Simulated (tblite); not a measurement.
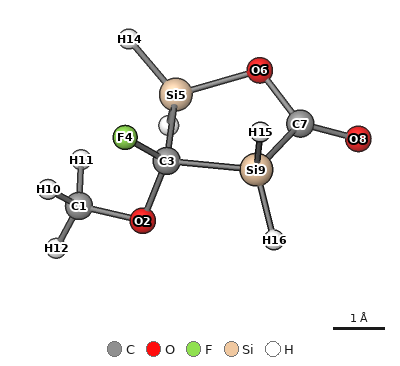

This is the input geometry for a relaxation of C₃H₇FO₃Si₂. The picture is a ball-and-stick view, seen from a free direction.

The calculation used GFN2-xTB geometry optimisation, gas phase (tblite 0.8.0).

```xyz
16

C    -2.0833   -0.3183   -0.9473
O    -0.8605   -0.9675   -0.7982
C    -0.2852   -0.4637    0.3766
F    -1.0693   -0.6633    1.4791
Si    0.0334    1.3625    0.1776
O     1.7307    1.5135    0.4983
C     2.4241    0.3693    0.1242
O     3.5427    0.3115   -0.4541
Si    1.4595   -1.1016    0.6246
H    -2.6717   -0.5820   -0.0129
H    -1.9474    0.7991   -0.8817
H    -2.6040   -0.5864   -1.8713
H    -0.1485    1.7401   -1.2327
H    -0.7913    2.1936    1.0266
H     1.5927   -1.3273    2.0624
H     1.6705   -2.2706   -0.1825
```

Q: Predict the outcome.

A: After 117 geometry steps the energy has fallen by 1.244 eV. The atom that moves furthest after the best rigid fit is O8 (1.10 Å). By element the largest moves are O 1.10 Å, H 0.64 Å, C 0.34 Å, F 0.33 Å, Si 0.31 Å. Among the contacts that change: C7–Si9 1.829 → 1.934 Å, Si5–O6 1.734 → 1.640 Å, C3–Si5 1.864 → 1.943 Å, C7–O8 1.261 → 1.197 Å. Among the angles between lasting bonds that change: Si5–O6–C7 111.5° → 125.0°, C1–O2–C3 106.4° → 115.5°, O2–C3–Si5 109.4° → 118.5°. Among other motions, torsion angles change about C7–Si9 by about 45°, O6–C7 by about 45°, Si5–O6 by about 30°. Cost: 0.95 s on 1 thread of Arm Neoverse V1, on a shared host.

Step by step:

```tsv
step	E − E(0), eV
0	0.0000
1	-0.3073
2	-0.5797
3	-0.7046
4	-0.8268
5	-0.8708
6	-0.9042
7	-0.9296
8	-0.9626
9	-0.9929
10	-1.0205
16	-1.1261
21	-1.1697
27	-1.2087
33	-1.2281
38	-1.2320
44	-1.2332
49	-1.2335
55	-1.2338
61	-1.2341
66	-1.2346
72	-1.2364
78	-1.2384
83	-1.2411
89	-1.2417
94	-1.2422
100	-1.2425
106	-1.2429
111	-1.2431
117	-1.2435
```

Final geometry:

```xyz
16

C    -2.3342   -0.4550   -0.8292
O    -1.0452   -0.9988   -0.6179
C    -0.2567   -0.3230    0.2982
F    -0.8966   -0.3932    1.5693
Si    0.1618    1.5443   -0.0398
O     1.7841    1.5169    0.1975
C     2.5148    0.4024    0.4458
O     3.6959    0.4819    0.6240
Si    1.4529   -1.2145    0.4592
H    -2.9257   -0.4880    0.0896
H    -2.2693    0.5825   -1.1743
H    -2.8032   -1.0750   -1.5898
H    -0.0308    1.9000   -1.4390
H    -0.4037    2.4024    0.9865
H     1.5988   -1.8821    1.7457
H     1.7495   -1.9919   -0.7369
```

The end point in the same view:

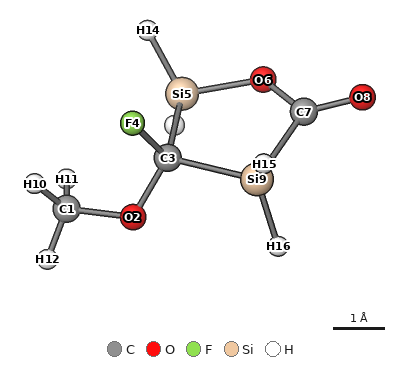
